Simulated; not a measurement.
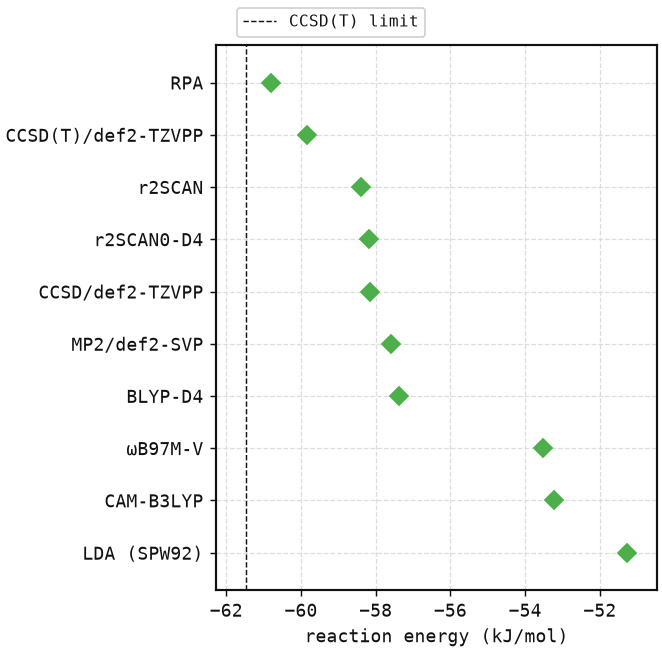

Electronic reaction energy of CH₅B₂F (BCBF) + HI (I) → BH₂I (BI) + CH₄BF (CBF) (SMILES in brackets) at several levels (functionals in def2-TZVPP unless a basis is named), isolated molecules at PBE0-D4 triple-zeta geometries, minima by their frequencies, no zero-point or thermal terms. The line is frozen-core CCSD(T) at the basis limit (MP2 extrapolated from triple and quadruple zeta, plus CCSD(T) less MP2 in a smaller set). RPA holds a correlation term that converges slowly with the basis, so part of the distance to the limit is basis error. No dispersion term is added to r2SCAN and CAM-B3LYP. The distance of CCSD(T)/def2-TZVPP, CCSD/def2-TZVPP and MP2/def2-SVP to the limit includes basis error. Core potentials past Kr.

Question: Which level comes closest to the line (CCSD(T) limit), and which misses most?

Answer: Closest RPA (−60.8 kJ/mol), against −61.5 kJ/mol; farthest LDA (SPW92) (−51.3 kJ/mol).

Question: What do zero-point energy and temperature add?

Answer: Zero-point change 8.6 kJ/mol; at 298.15 K and 1 bar the CCSD(T) limit plus thermal terms gives an enthalpy of reaction of −54.0 and a free energy of −59.2 kJ/mol (harmonic PBE0-D4 modes, ideal gas).

Known limits of this run: outer-core shells are correlated without core-valence functions, which makes the correlated values less sure; spin-orbit coupling is left out, and with I it can shift these values; one conformer of each flexible molecule.
